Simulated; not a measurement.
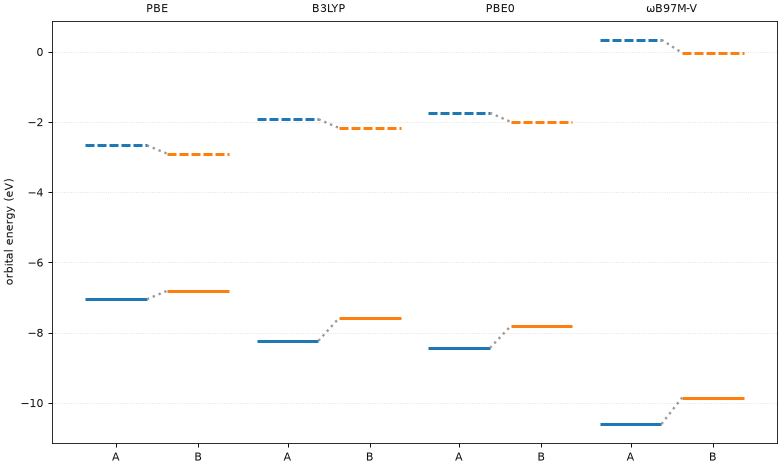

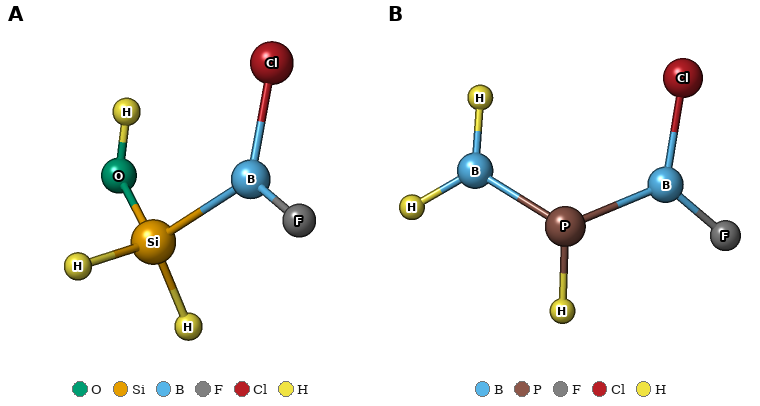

One change: A, BSiH₃OClF (SMILES O[SiH2]B(F)Cl), becomes B, B₂PH₃ClF (SMILES BPB(F)Cl). SiH₃O (bound through Si) on B is replaced by BPH₃ (bound through P). HOMO (solid) and LUMO (dashed) computed in def2-TZVPP at PBE0-D4/def2-TZVP geometries, both minima by their frequencies, gas phase. Empty levels above zero depend strongly on the basis.

Question: What does the change do to HOMO and LUMO?

Answer: PBE: the HOMO rises by 0.24 eV, the LUMO falls by 0.24 eV, and the separation goes from 4.38 to 3.90 eV. B3LYP: the HOMO rises by 0.65 eV, the LUMO falls by 0.25 eV, and the separation goes from 6.31 to 5.41 eV. PBE0: the HOMO rises by 0.62 eV, the LUMO falls by 0.25 eV, and the separation goes from 6.70 to 5.82 eV. ωB97M-V: the HOMO rises by 0.75 eV, the LUMO falls by 0.37 eV, and the separation goes from 10.94 to 9.82 eV.

Question: Do the functionals agree on the effect?

Answer: They agree on the direction for both levels; the HOMO shift lies between 0.24 and 0.75 eV and the LUMO shift between −0.37 and −0.24 eV, while the separations themselves differ by up to 6.6 eV between functionals.

Note: one conformer of each flexible molecule.
